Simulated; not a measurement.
## Run report: BrF, geometry relaxation

BrF (bromine fluoride), SMILES FBr, computed with HF/6-31G*, RHF.

The geometry comes from this level: PBE0-D4/def2-TZVP. Figures and captions count atoms from 1; the log counts them from 0 in places.

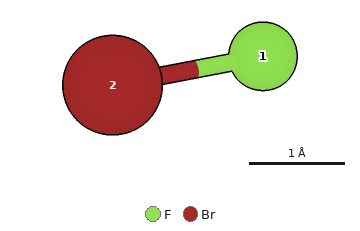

The starting structure (ball-and-stick view, seen at a tilt; atoms are numbered from 1 in the order of the input).

The input:
```yaml
crystal:
  periodic: [false, false, false]
  atoms:
    - {symbol: F, position_ang: [-0.000000, -0.000000, 0.023210]}
    - {symbol: Br, position_ang: [0.000000, 0.000000, 1.776730]}
basis:
  gaussian:
    orbitals: 6-31G_st_-spherical.json
magnetization:
  spin_polarized: false
hamiltonian:
  xc: hf
scf:
  lower_state_search: standard
relax:
  f_tol: 0.002
```

Run as:
```bash
dft run job.yaml --threads 1 --pin off --max-ram 3480MiB --events-out events.jsonl --progress --plain --runs-dir runs
```

What the program printed:
```
The last accepted step is kept in runs//last_step.txt (removed where the run ends without a failure and the disk answers)
Functional definition: HF
  name "HF"
  exchange = exact_x
  correlation = 0
478 factors; integrals over basis functions are off by at most 2.9e-4 eV
mean field evaluation 1: about -72693.4246 eV, gradient 1.8e1 eV
mean field evaluation 2: about -72693.4355 eV, gradient 1.8e1 eV
mean field evaluation 4: about -72694.0763 eV, gradient 1.8e0 eV
mean field evaluation 8: about -72694.0829 eV, gradient 7.7e-2 eV
mean field -72694.08295749 eV, -2671.4582748686 hartree, gradient 2.4e-5 eV, S^2 0.000000; 0 other end points of the search recorded, 0 dependent functions left out
the calculation of the forces begins
reference -72694.08295749 eV, -2671.4582748686 hartree; 22, 22 occupied and 24, 24 virtual orbitals, 478 factors
relax step   1: F+E_penalty+E_count = -72694.08295749 eV  Δ(F+E_penalty+E_count) = +0.000e0 eV  max|allowed force component| = 3.995e-1 eV/Å  Δτ_max = 0.0000 Å  (33 SCF iters, accepted)
these checks for a lower state are left out or cut short: starts, cluster_reference, orbital_swaps, neighbouring_geometries, increment
478 factors; integrals over basis functions are off by at most 3.1e-4 eV
mean field evaluation 16: about -72694.0851 eV, gradient 5.4e-4 eV
mean field -72694.08508746 eV, -2671.4583531435 hartree, gradient 8.7e-6 eV, S^2 0.000000; 0 other end points of the search recorded, 0 dependent functions left out
the calculation of the forces begins
reference -72694.08508746 eV, -2671.4583531435 hartree; 22, 22 occupied and 24, 24 virtual orbitals, 478 factors
relax step   2: F+E_penalty+E_count = -72694.08508746 eV  Δ(F+E_penalty+E_count) = -2.130e-3 eV  max|allowed force component| = 1.477e-1 eV/Å  Δτ_max = 0.0039 Å  (28 SCF iters, accepted)
these checks for a lower state are left out or cut short: starts, cluster_reference, orbital_swaps, neighbouring_geometries, increment
478 factors; integrals over basis functions are off by at most 3.1e-4 eV
mean field -72694.08541463 eV, -2671.4583651667 hartree, gradient 1.3e-5 eV, S^2 0.000000; 0 other end points of the search recorded, 0 dependent functions left out
the calculation of the forces begins
reference -72694.08541463 eV, -2671.4583651667 hartree; 22, 22 occupied and 24, 24 virtual orbitals, 478 factors
relax step   3: F+E_penalty+E_count = -72694.08541463 eV  Δ(F+E_penalty+E_count) = -3.272e-4 eV  max|allowed force component| = 2.541e-3 eV/Å  Δτ_max = 0.0022 Å  (27 SCF iters, accepted)
these checks for a lower state are left out or cut short: starts, cluster_reference, orbital_swaps, neighbouring_geometries, increment
478 factors; integrals over basis functions are off by at most 3.1e-4 eV
mean field evaluation 32: about -72694.0854 eV, gradient 1.1e-5 eV
mean field -72694.08541472 eV, -2671.4583651702 hartree, gradient 1.1e-5 eV, S^2 0.000000; 0 other end points of the search recorded, 0 dependent functions left out
the calculation of the forces begins
reference -72694.08541472 eV, -2671.4583651702 hartree; 22, 22 occupied and 24, 24 virtual orbitals, 478 factors
relax step   4: F+E_penalty+E_count = -72694.08541472 eV  Δ(F+E_penalty+E_count) = -9.485e-8 eV  max|allowed force component| = 2.028e-4 eV/Å  Δτ_max = 0.0000 Å  (20 SCF iters, accepted)
```

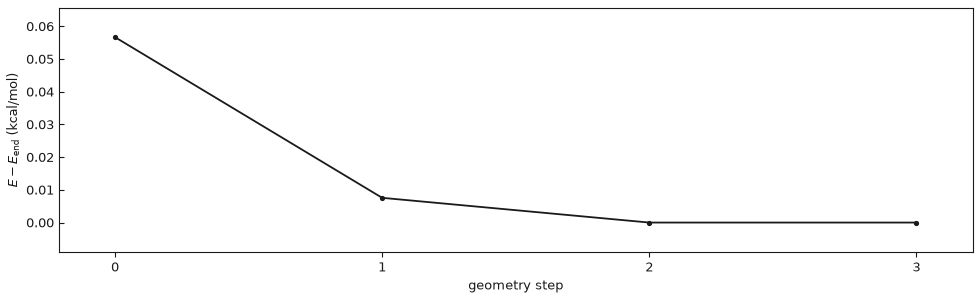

Progress of the relaxation, step by step (the first geometry is step 0 here and step 1 in the log). The largest moves after the best rigid fit, 0.006 Å, are those of F1 and Br2. By element the largest moves are Br 0.006 Å, F 0.006 Å. Distances before and after: F1–Br2 1.754 → 1.741 Å. Over 3 geometry steps the energy falls by 0.06 kcal/mol. Largest force component: 0.4 eV/Å at the start, 0.0002 eV/Å at the end. (Atoms are counted from 1 in the order of the input.)

```
478 factors; integrals over basis functions are off by at most 3.1e-4 eV
mean field -72694.08541472 eV, -2671.4583651702 hartree, gradient 1.1e-5 eV, S^2 0.000000; 1 other end points of the search recorded, 0 dependent functions left out
the calculation of the forces begins
reference -72694.08541472 eV, -2671.4583651702 hartree; 22, 22 occupied and 24, 24 virtual orbitals, 478 factors
Total energy: -72694.08541472 eV, -2671.4583651702 hartree
Atom 0 at    -0.000000    -0.000000     0.029295 Å, force    -0.000000    -0.000000     0.000203 eV/Å
Atom 1 at     0.000000     0.000000     1.770645 Å, force    -0.000000     0.000000    -0.000203 eV/Å
Dipole moment:    -0.000000    -0.000000     0.359812 e Å
```

Trajectory as extended XYZ (Å, eV, eV/Å), 4 frames, from step=1 to step=4:
```
2
Properties=species:S:1:pos:R:3:forces:R:3 step=1 energy=-72694.08296
F     0.0000    0.0000    0.0232    0.0000   0.0000   0.3995
Br    0.0000    0.0000    1.7767    0.0000   0.0000  -0.3995
2
Properties=species:S:1:pos:R:3:forces:R:3 step=2 energy=-72694.08509
F     0.0000    0.0000    0.0271    0.0000   0.0000   0.1477
Br    0.0000    0.0000    1.7728    0.0000   0.0000  -0.1477
2
Properties=species:S:1:pos:R:3:forces:R:3 step=3 energy=-72694.08541
F     0.0000    0.0000    0.0293    0.0000   0.0000  -0.0025
Br    0.0000    0.0000    1.7706    0.0000   0.0000   0.0025
2
Properties=species:S:1:pos:R:3:forces:R:3 step=4 energy=-72694.08541
F     0.0000    0.0000    0.0293    0.0000   0.0000   0.0002
Br    0.0000    0.0000    1.7706    0.0000   0.0000  -0.0002
```

Results in brief:

```csv
quantity,value
outcome,converged
total energy,−2671.458365 hartree
basis functions,46
largest force,0.000 eV/Å
SCF solution under orbital rotations,stable
dipole moment,1.73 D
hardware,"1 thread of Arm Neoverse V1, 24 GiB of memory available, shared host"
wall time,2.9 s
peak memory,0.087 GiB
```
